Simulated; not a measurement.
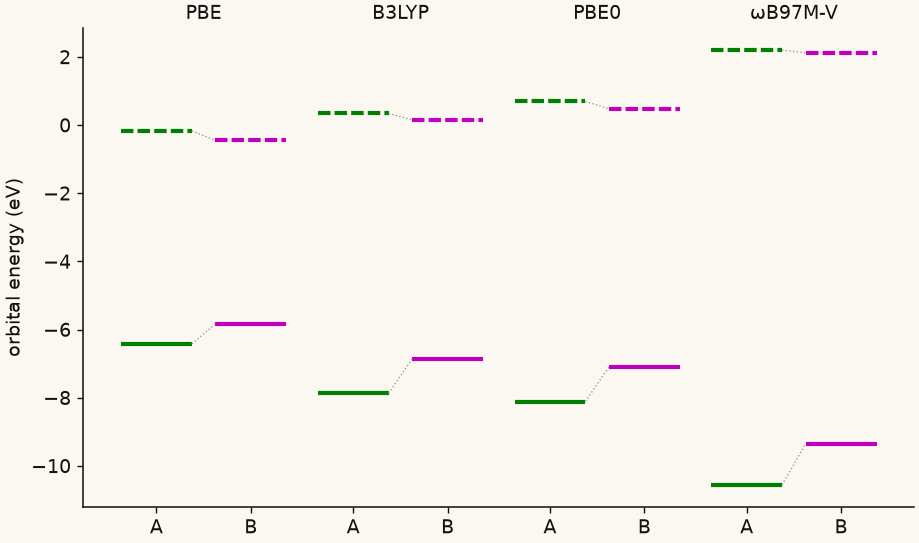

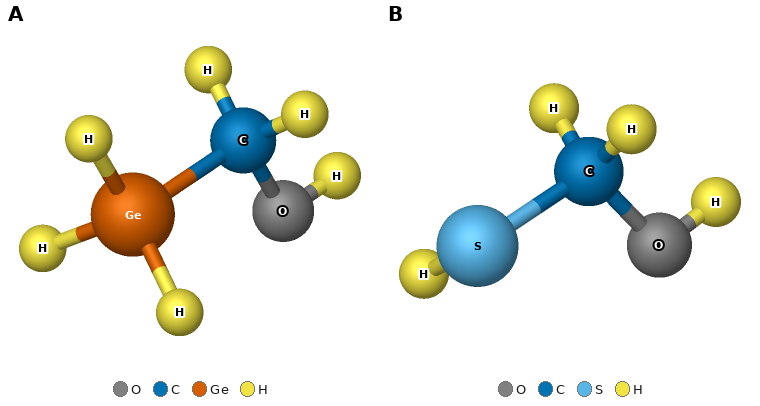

One change: A, CH₆GeO (SMILES O[CH2][GeH3]), becomes B, CH₄OS (SMILES OCS). GeH₃ on C is replaced by SH. HOMO (solid) and LUMO (dashed) computed in def2-TZVPP at PBE0-D4/def2-TZVP geometries, both minima by their frequencies, gas phase. Empty levels above zero depend strongly on the basis.

> What does the change do to HOMO and LUMO?

PBE: the HOMO rises by 0.58 eV, the LUMO falls by 0.28 eV, and the separation goes from 6.25 to 5.39 eV. B3LYP: the HOMO rises by 1.01 eV, the LUMO falls by 0.19 eV, and the separation goes from 8.22 to 7.01 eV. PBE0: the HOMO rises by 1.02 eV, the LUMO falls by 0.21 eV, and the separation goes from 8.81 to 7.58 eV. ωB97M-V: the HOMO rises by 1.22 eV, the LUMO falls by 0.08 eV, and the separation goes from 12.76 to 11.47 eV.

> Do the functionals agree on the effect?

They agree on the direction for both levels; the HOMO shift lies between 0.58 and 1.22 eV and the LUMO shift between −0.28 and −0.08 eV, while the separations themselves differ by up to 6.5 eV between functionals.
